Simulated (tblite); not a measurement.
# GaSbH₄O: dissociation calculation

GaSbH₄O, computed with GFN2-xTB, U-SCC (tblite 0.8.0).

The geometry comes from this level: GFN2-xTB.

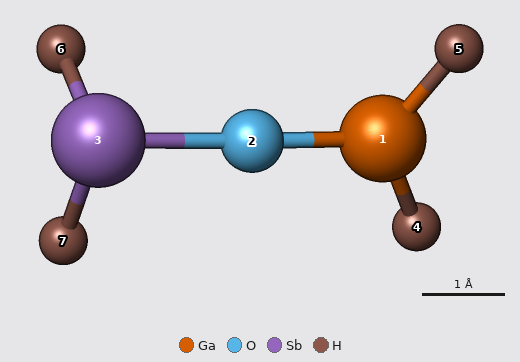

*The input geometry (ball-and-stick view, seen at a tilt; atoms are numbered from 1 in the order of the input). Sticks mark near contacts.*

Bond lengths as drawn: Ga–H 1.55 Å, Ga–O 1.69 Å, H–Sb 1.70 Å and O–Sb 1.98 Å.

**Input (xtb_job.py)**
```python
import json
import numpy as np
from tblite.interface import Calculator
from tblite.interface import symbols_to_numbers

symbols = list(map(str, np.loadtxt("geom.xyz", skiprows=2, usecols=0, dtype=str, ndmin=1)))
numbers = np.array(symbols_to_numbers(symbols))
positions = np.loadtxt("geom.xyz", skiprows=2, usecols=(1, 2, 3), ndmin=2) / 0.5291772

def run(atoms, charge, uhf):
    tb = Calculator("GFN2-xTB", numbers[atoms], positions[atoms], charge=charge, uhf=uhf)
    tb.set("verbosity", 0)
    tb.add("spin-polarization", 1.0)
    return tb.singlepoint()

wfn = run(list(range(len(numbers))), 0, 0)
a, b = [0, 1, 2, 3, 4, 6], [5]  # atoms on either side of the bond
channels = [[0, 1, 0, 1], [1, 0, -1, 0]]  # charge and unpaired electrons of a, then of b
print(f"whole molecule: E = {wfn.get('energy'):.8f} Eh")
print("fragment a:", " ".join(symbols[i] for i in a), "  fragment b:", " ".join(symbols[i] for i in b))
de = []
for qa, na, qb, nb in channels:
    ea, eb = run(a, qa, na).get("energy"), run(b, qb, nb).get("energy")
    de.append(float(ea + eb - wfn.get("energy")))
    print(f"a({qa:+d}, {na}) + b({qb:+d}, {nb}): E(a) = {ea:.6f}, E(b) = {eb:.6f} Eh, snapping energy {de[-1] * 627.5095:.3f} kcal/mol")
out = {k: np.asarray(wfn.get(k)).tolist() for k in ("energy", "gradient", "charges", "dipole", "orbital-energies", "orbital-occupations")}
out.update(symbols=symbols, positions=(positions * 0.529177210903).tolist(), snap=de)
json.dump(out, open("results.json", "w"))
```

**File geom.xyz**
```
7

Ga    -1.296670     0.242970    -1.014180
O      0.222170     0.132180    -0.273010
Sb     1.976580     0.024330     0.641390
H     -2.173260    -1.030730    -1.040530
H     -1.704520     1.607240    -1.616710
H      1.315790     0.579490     2.110550
H      1.659900    -1.555480     1.192490
```

Machine: 1 thread of Intel Xeon @ 2.50GHz (Skylake/Cascade Lake), 189 GiB of memory available, shared host.

Launch command:
```bash
python xtb_job.py
```

**Log**
```
whole molecule: E = -9.53408713 Eh
fragment a: Ga O Sb H H H   fragment b: H
a(+0, 1) + b(+0, 1): E(a) = -9.025145, E(b) = -0.429295 Eh, snapping energy 49.979 kcal/mol
a(+1, 0) + b(-1, 0): E(a) = -8.573607, E(b) = -0.610747 Eh, snapping energy 219.461 kcal/mol
```

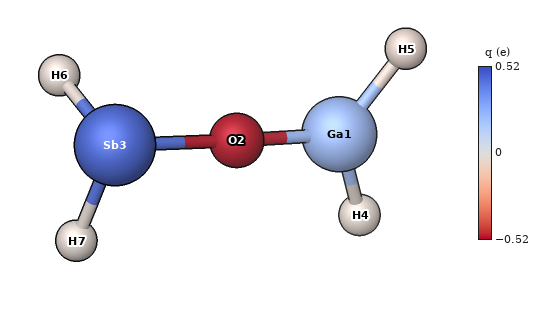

*Mulliken charges, as the colour of each atom (ball-and-stick view, seen at a tilt; atoms are numbered from 1 in the order of the input).*

By element: Ga +0.21, O −0.50, Sb +0.43 and H −0.05 to −0.03 e.

**Results in brief**

```json
{"quantity": "outcome", "value": "converged"}
{"quantity": "total energy", "value": "−9.534087 hartree"}
{"quantity": "basis functions", "value": "26"}
{"quantity": "largest force", "value": "0.016 eV/Å"}
{"quantity": "HOMO", "value": "−10.86 eV"}
{"quantity": "LUMO", "value": "−6.78 eV"}
{"quantity": "dipole moment", "value": "1.72 D"}
{"quantity": "peak memory", "value": "0.07 GiB"}
```

Timing: the tblite run behind this (7 atoms in its input) took 0.41 s of wall time on one thread of Intel Xeon at 2.5 GHz (Skylake/Cascade Lake). The machine was shared, so the time is rough.
